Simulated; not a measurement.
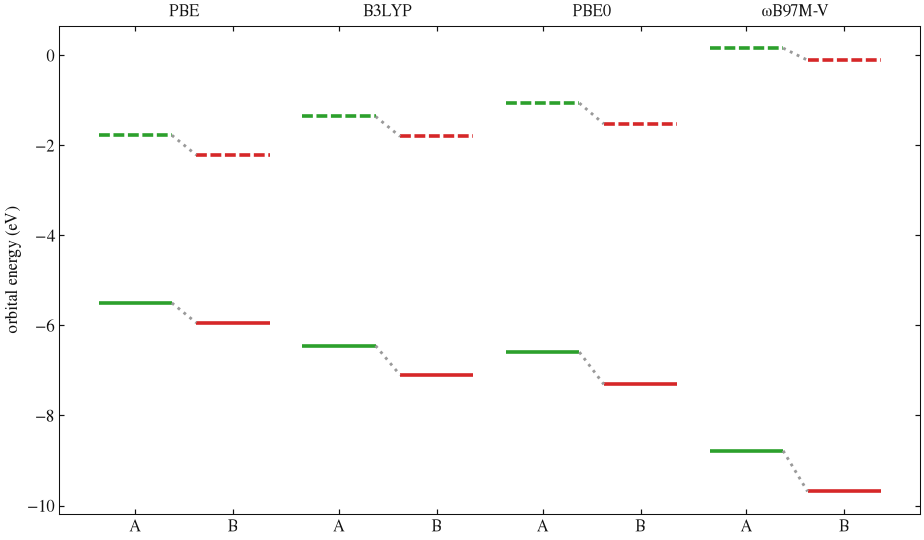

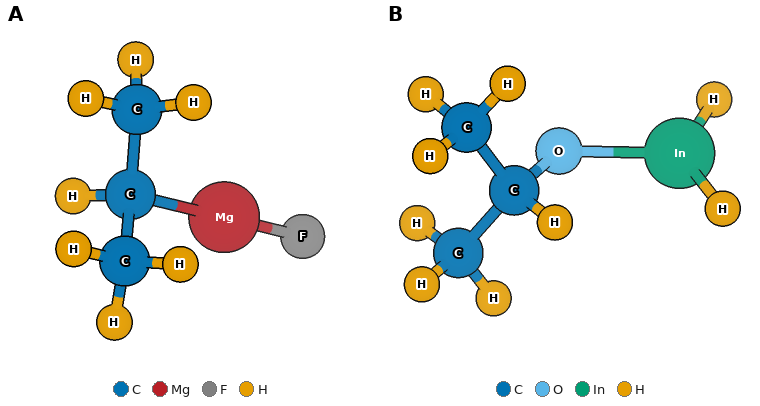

One change: A, C₃H₇FMg (SMILES C[CH](C)[Mg][F]), becomes B, C₃H₉InO (SMILES CC(C)[O][InH2]). MgF (bound through Mg) on C is replaced by InH₂O (bound through O). HOMO (solid) and LUMO (dashed) computed in def2-TZVPP at PBE0-D4/def2-TZVP geometries, both minima by their frequencies, gas phase. Empty levels above zero depend strongly on the basis.

What does the change do to HOMO and LUMO?

Answer. PBE: the HOMO falls by 0.44 eV, the LUMO falls by 0.44 eV, and the separation goes from 3.72 to 3.73 eV. B3LYP: the HOMO falls by 0.65 eV, the LUMO falls by 0.44 eV, and the separation goes from 5.09 to 5.30 eV. PBE0: the HOMO falls by 0.72 eV, the LUMO falls by 0.46 eV, and the separation goes from 5.53 to 5.79 eV. ωB97M-V: the HOMO falls by 0.91 eV, the LUMO falls by 0.27 eV, and the separation goes from 8.94 to 9.58 eV.

Do the functionals agree on the effect?

Answer. They agree on the direction for both levels; the HOMO shift lies between −0.91 and −0.44 eV and the LUMO shift between −0.46 and −0.27 eV, while the separations themselves differ by up to 5.9 eV between functionals.

Known limits of this run: core potentials past krypton; spin-orbit coupling is left out, and with In it can shift these values; one conformer of each flexible molecule.
